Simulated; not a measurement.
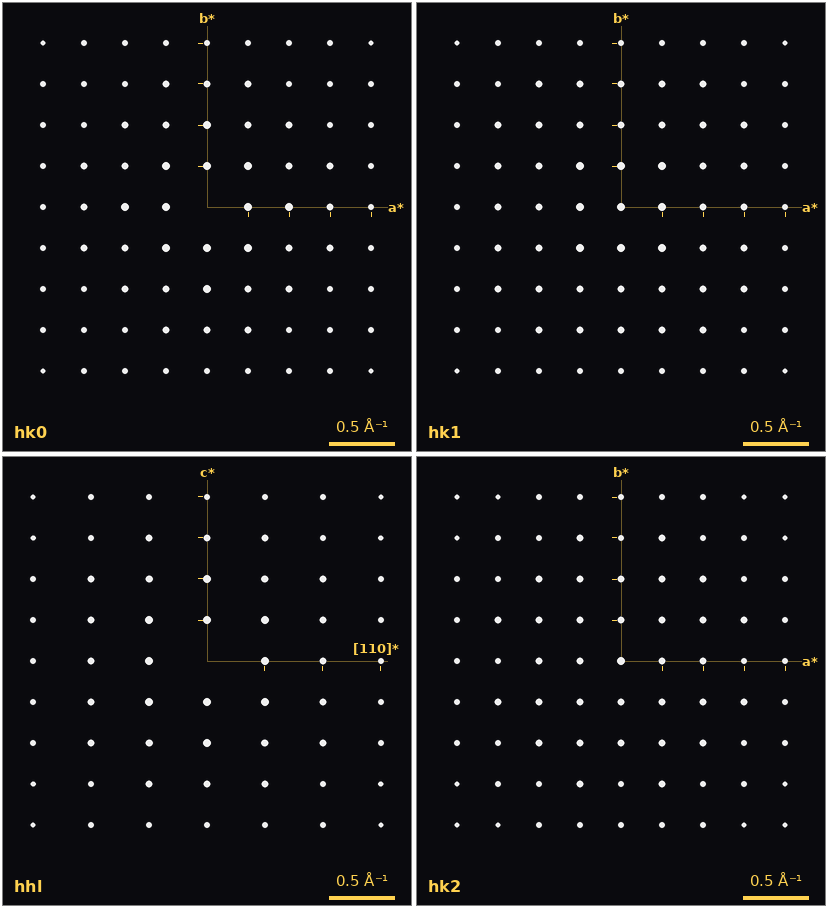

Simulated precession-type sections (X-rays; kinematic intensities, B = 0.5 Å²). The ticks mark integer indices of the conventional cell.

The compound is CmC. Structure: the input geometry of an electronic-structure calculation (not necessarily at equilibrium); the starting structure was generated, so it need not be a known form of this composition.

**Read the reciprocal cell and give the direct cell.**

a* = 0.317, b* = 0.317, c* = 0.317 Å⁻¹; the cell is cubic with a = 3.16 Å.

**Which reflection conditions do the layers show?**

Reflections are present only under these conditions. hkl: no condition; hk0: no condition; hhl: no condition; h00: no condition. The lattice is primitive (P).

**Which space groups fit?**

The intensities have Laue symmetry m-3m (the hk0 layer shows 4mm, hk1 shows 4mm). With these conditions the candidates are P432 (No. 207), P-43m (No. 215), Pm-3m (No. 221). Diffraction geometry alone does not choose among them; the structure has Pm-3m.

Cost: the PBE+U single point behind this (2 atoms in its input) took 3.3 s (wall time) on 4 threads (processor not recorded). The program was a development build.
